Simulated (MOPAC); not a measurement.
# PM6 (COSMO methanol) run of C3H4S2 (SMILES CSC=C=S)

What is the vertical ionisation energy of C3H4S2 at PM6 (COSMO methanol)? 

The results are computed with MOPAC 23.2.5.

## (1) Starting point

C3H4S2 has 9 atoms, charge 0, and is taken as a singlet. SMILES: `CSC=C=S`. Geometry: optimised at PM6. This is one conformer, not always the lowest.

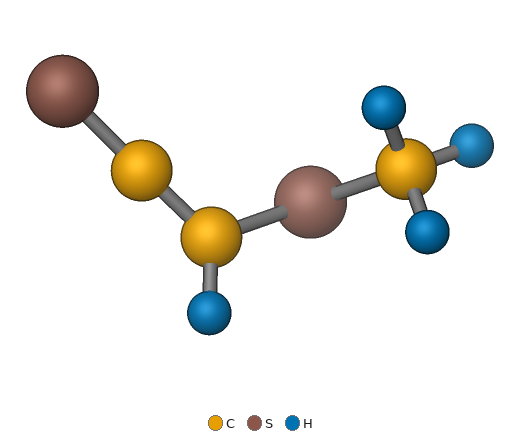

Viewed from a chosen angle; carbon amber, sulfur brown, hydrogen blue.

## (2) The charge distribution at PM6 (COSMO methanol)

File run.mop:

```
PM6 EPS=32.6 PI DENSITY 1SCF AUX(PRECISION=9) THREADS=1
properties of C3H4S2
CSC=C=S
C      0.000000 +1     0.000000 +1     0.000000 +1
S      1.805571 +1     0.000000 +1     0.000000 +1
C      2.205913 +1     1.706523 +1     0.000000 +1
C      2.506614 +1     2.258871 +1     1.162299 +1
S      2.854124 +1     2.855958 +1     2.526471 +1
H     -0.332418 +1    -1.048961 +1     0.003193 +1
H     -0.410739 +1     0.491073 +1    -0.891243 +1
H     -0.416326 +1     0.497128 +1     0.884311 +1
H      2.218798 +1     2.246346 +1    -0.950764 +1
```

Started as:

```
$ mopac run.mop
```

run.out:

```text
MOPAC v23.2.5
PM6 CALCULATION RESULTS
[...]
           Empirical Formula: C3 H4 S2  =     9 atoms
      MOLECULAR POINT GROUP   :   C1
[...]
     SCF FIELD WAS ACHIEVED
[...]
          FINAL HEAT OF FORMATION =         42.67658 KCAL/MOL =     178.55880 KJ/MOL
          VAN DER WAALS AREA      =        137.12 SQUARE ANGSTROMS
          DIELECTRIC ENERGY       =         -0.30078 EV
          COSMO AREA              =        137.12 SQUARE ANGSTROMS
          COSMO VOLUME            =        126.39 CUBIC ANGSTROMS
          IONIZATION POTENTIAL    =          8.947525 EV
          HOMO LUMO ENERGIES (EV) =         -8.948 -1.288
          NO. OF FILLED LEVELS    =         14
          MOLECULAR WEIGHT        =        104.1846         POINT GROUP:  C1
[...]
                             CARTESIAN COORDINATES
   1    C        0.000000000     0.000000000     0.000000000
   2    S        1.805571000     0.000000000     0.000000000
   3    C        2.205913000     1.706523000     0.000000000
   4    C        2.506614000     2.258871000     1.162299000
   5    S        2.854124000     2.855958000     2.526471000
   6    H       -0.332418000    -1.048961000     0.003193000
   7    H       -0.410739000     0.491073000    -0.891243000
   8    H       -0.416326000     0.497128000     0.884311000
   9    H        2.218798000     2.246346000    -0.950764000
           Empirical Formula: C3 H4 S2  =     9 atoms
      MOLECULAR POINT GROUP   :   C1
[...]
              NET ATOMIC CHARGES AND DIPOLE CONTRIBUTIONS
  ATOM NO.   TYPE          CHARGE      No. of ELECS.   s-Pop       p-Pop       d-Pop
    1          C          -0.498062        4.4981     1.10493     3.39313
    2          S          -0.020129        6.0201     1.92066     3.95993     0.13954
    3          C          -0.406862        4.4069     1.11923     3.28763
    4          C           0.298468        3.7015     1.16662     2.53492
    5          S          -0.183240        6.1832     1.94867     4.07931     0.15526
    6          H           0.193995        0.8060     0.80600
    7          H           0.187057        0.8129     0.81294
    8          H           0.186510        0.8135     0.81349
    9          H           0.242262        0.7577     0.75774
 DIPOLE           X         Y         Z       TOTAL
 POINT-CHG.    -1.874    -0.087    -1.669     2.511
 HYBRID         0.022     0.794     1.049     1.316
 SUM           -1.852     0.707    -0.620     2.077
[...]
 * JOB ENDED NORMALLY *
[...]
```

Run time: 0.04 s. Hardware: 1 thread of Arm Neoverse N1, shared host.

Atomic charges (e):

| atom | program's own |
| --- | --- |
| C1 | -0.498 |
| S2 | -0.020 |
| C3 | -0.407 |
| C4 | +0.298 |
| S5 | -0.183 |
| H6 | +0.194 |
| H7 | +0.187 |
| H8 | +0.187 |
| H9 | +0.242 |

## (3) The doublet cation: the energy at PM6 (COSMO methanol)

File input.mop:

```
PM6 EPS=32.6 DOUBLET CHARGE=1 DISP 1SCF RHF AUX(PRECISION=6) THREADS=1
C3H4S2

C      0.000000 +1     0.000000 +1     0.000000 +1
S      1.805571 +1     0.000000 +1     0.000000 +1
C      2.205913 +1     1.706523 +1     0.000000 +1
C      2.506614 +1     2.258871 +1     1.162299 +1
S      2.854124 +1     2.855958 +1     2.526471 +1
H     -0.332418 +1    -1.048961 +1     0.003193 +1
H     -0.410739 +1     0.491073 +1    -0.891243 +1
H     -0.416326 +1     0.497128 +1     0.884311 +1
H      2.218798 +1     2.246346 +1    -0.950764 +1
```

Started as:

```
$ mopac input.mop
```

input.out:

```text
MOPAC v23.2.5
PM6 CALCULATION RESULTS
[...]
           Empirical Formula: C3 H4 S2  =     9 atoms
      MOLECULAR POINT GROUP   :   C1
[...]
     SCF FIELD WAS ACHIEVED
[...]
     *    WARNING - An energy term is incorrect or missing!
     *    FINAL HEAT OF FORMATION     =    179.41835 KCAL/MOL
     *    SUM OF CONTRIBUTIONS TO HoF =    179.31880 KCAL/MOL
     *                     DIFFERENCE =      0.09955 KCAL/MOL
          VAN DER WAALS AREA      =        137.12 SQUARE ANGSTROMS
          TOTAL ENERGY            =       -763.33027 EV
          ELECTRONIC ENERGY       =       -758.07068 EV
          CORE-CORE REPULSION     =         -5.25959 EV
          DIELECTRIC ENERGY       =         -2.50775 EV
          COSMO AREA              =        137.12 SQUARE ANGSTROMS
          COSMO VOLUME            =        126.39 CUBIC ANGSTROMS
          IONIZATION POTENTIAL    =         10.279276 EV          STATE:   1 DOUBLET A
[...]
          NO. OF FILLED LEVELS    =         13
[...]
                             CARTESIAN COORDINATES
   1    C        0.000000000     0.000000000     0.000000000
   2    S        1.805571000     0.000000000     0.000000000
   3    C        2.205913000     1.706523000     0.000000000
   4    C        2.506614000     2.258871000     1.162299000
   5    S        2.854124000     2.855958000     2.526471000
   6    H       -0.332418000    -1.048961000     0.003193000
   7    H       -0.410739000     0.491073000    -0.891243000
   8    H       -0.416326000     0.497128000     0.884311000
   9    H        2.218798000     2.246346000    -0.950764000
           Empirical Formula: C3 H4 S2  =     9 atoms
      MOLECULAR POINT GROUP   :   C1
[...]
              NET ATOMIC CHARGES AND DIPOLE CONTRIBUTIONS
  ATOM NO.   TYPE          CHARGE      No. of ELECS.   s-Pop       p-Pop       d-Pop
    1          C          -0.634562        4.6346     1.12431     3.51025
    2          S           0.882189        5.1178     1.89840     3.03692     0.18250
    3          C          -0.620284        4.6203     1.12528     3.49501
    4          C           0.374915        3.6251     1.16351     2.46157
    5          S           0.004946        5.9951     1.94818     3.85642     0.19045
    6          H           0.232135        0.7679     0.76786
    7          H           0.236574        0.7634     0.76343
    8          H           0.238280        0.7617     0.76172
    9          H           0.285807        0.7142     0.71419
 DIPOLE           X         Y         Z       TOTAL
 POINT-CHG.    -2.154    -4.426    -3.483     6.030
 HYBRID         0.078     1.229     1.060     1.625
 SUM           -2.076    -3.197    -2.423     4.516
[...]
 * JOB ENDED NORMALLY *
[...]
```

It took 0.08 s on 1 thread of Arm Neoverse N1, shared host.

## (4) What came out

Level: PM6 (COSMO methanol).

```
                                          quantity           value
                         run 3, PM6: dipole moment          2.08 D
                           run 3, PM6: HOMO energy        -8.95 eV
                           run 3, PM6: LUMO energy        -1.29 eV
                         run 3, PM6: HOMO–LUMO gap         7.66 eV
                     run 3, PM6: heat of formation   42.7 kcal/mol
                      doublet cation: total energy    -28.05187 Eh
                 doublet cation: heat of formation  179.4 kcal/mol
vertical ionisation energy (to the doublet cation)        5.930 eV
```

In words: The vertical ionisation energy comes to 5.93 eV (137 kcal/mol). The continuum is in equilibrium with both charges, so this lies below a true vertical value in solution, where the slow polarisation stays frozen.
